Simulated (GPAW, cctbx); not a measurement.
# What bonds do to a routine refinement of NbAgO₃

NbAgO₃, cubic, space group Pm3̄m (No. 221); a = 3.985 Å. X-ray intensities were simulated from a density by PBE in GPAW (a 550 eV cutoff and 5 × 5 × 5 k-points), with known thermal motion and noise (60,000 counts for the strongest reflection, and 1 % on top), and then refined in cctbx with spherical atoms, as is usual. The goodness of fit tells how far the misfit exceeds the noise, for three ranges of the data; d is the spacing of the reflecting planes.

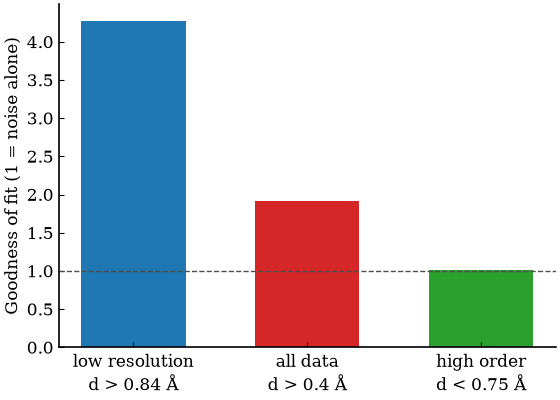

With the low-resolution data alone the goodness of fit is 4.3, with the high-order data 1.0. The shared and shifted outer electrons show at low angles; at high angles the cores do nearly all of the scattering, and they stay spherical. In all three fits the displacement parameters stay within 5 % or three standard uncertainties of the true ones.

The structure is taken as given: this run doesn't tell whether it is the form that the compound takes at room conditions.

Wall times of the underlying runs (NbAgO3), on shared hosts:

| program | run | level | atoms | k-mesh | cutoff | hardware | runs | wall time |
| --- | --- | --- | --- | --- | --- | --- | --- | --- |
| GPAW | SCF and density | PBE | 5 | 5×5×5 | 550 eV | 4 MPI ranks of Arm Neoverse V2 | 1 | 8.2 s |
| cctbx | simulated reflections | – | – | – | – | 1 thread of Arm Neoverse V2 | 1 | 0.24 s |
| cctbx | refinement | – | – | – | – | 1 thread of Arm Neoverse V2 | 3 | 0.33 to 0.39 s each |

Each time is that of one step. Some steps read the files of earlier runs, which need not all be listed here.
